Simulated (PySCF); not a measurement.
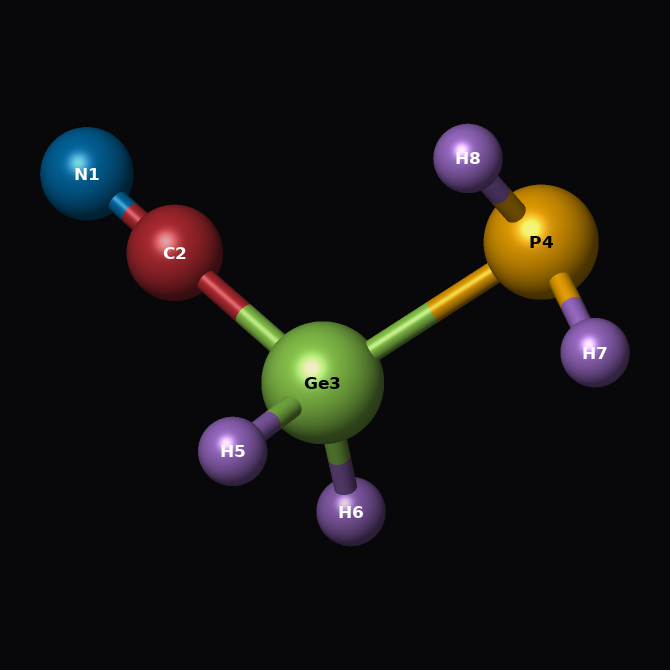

The computed structure is the end point of a GFN2-xTB optimisation. No frequency run is at hand to confirm it as a minimum. Method: delta-SCF UKS SCAN, pcX-2 on the ionised atom, pcseg-1 elsewhere, spin-free X2C (PySCF 2.14.0).

Give the core-electron binding energies (to vacuum; p and d levels without spin–orbit splitting) of N1 1s, C2 1s, P4 1s, P4 2p.

| atom | level | binding energy (eV) |
| --- | --- | --- |
| N1 | 1s | 405.0 |
| C2 | 1s | 291.6 |
| P4 | 1s | 2150.6 |
| P4 | 2p | 137.4 |

The geometry is semi-empirical. Around Ge, P such bond lengths and angles can be off by a tenth of an ångström or more and by several degrees, and values that hang on the shape move with them.

The PySCF run behind this (8 atoms in its input) took 34 s of wall time on one thread (processor not recorded).
